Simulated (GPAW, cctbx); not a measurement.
# SrVO₃: does the functional change the density? PBE, LDA and revPBE

SrVO₃ (space group Pm3̄m, No. 221), a = 3.878 Å. The same cell was run with PBE, LDA and revPBE in GPAW, and the bars show how far three structure factors of the conventional cell lie from those by PBE. The geometry is the one relaxed with PBE. The run is spin-polarised and started ferromagnetic. Core electrons are frozen as in free atoms.

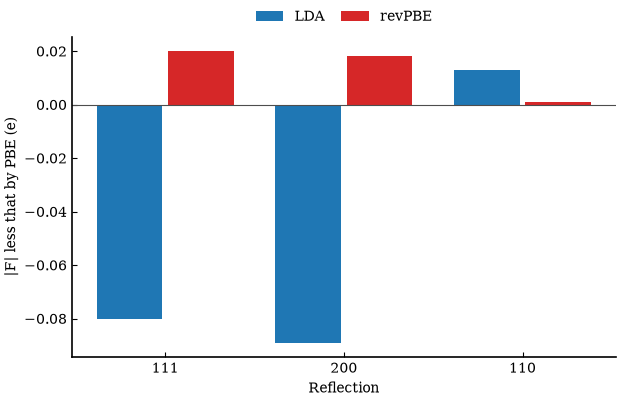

| functional | F(111) (e) | F(200) (e) | F(110) (e) |
| --- | --- | --- | --- |
| PBE | 29.271 | 57.070 | 42.020 |
| LDA | 29.191 | 56.981 | 42.033 |
| revPBE | 29.291 | 57.088 | 42.021 |

The largest difference is −0.089 e, by LDA on 200. For comparison, bonding itself changes |F| of 200 by 0.365 e with PBE, so the choice of functional is a small correction to it.

Unless a measurement is named, the values are calculated.

Wall times of the underlying runs (SrVO3), on shared hosts:

| program | run | level | atoms | k-mesh | cutoff | hardware | runs | wall time |
| --- | --- | --- | --- | --- | --- | --- | --- | --- |
| GPAW | SCF and density | PBE, spin-polarised | 5 | 5×5×5 | 550 eV | 4 MPI ranks of Arm Neoverse V1 | 1 | 12 s |
| cctbx | structure factors | – | – | – | – | 1 thread of Arm Neoverse V1 | 2 | 0.23 to 0.25 s each |
| GPAW | SCF and density | LDA, spin-polarised | 5 | 5×5×5 | 550 eV | 4 MPI ranks of Arm Neoverse V1 | 1 | 11 s |
| GPAW | SCF and density | revPBE, spin-polarised | 5 | 5×5×5 | 550 eV | 4 MPI ranks of Arm Neoverse V1 | 1 | 13 s |

Each time is that of one step. Some steps read the files of earlier runs, which need not all be listed here.
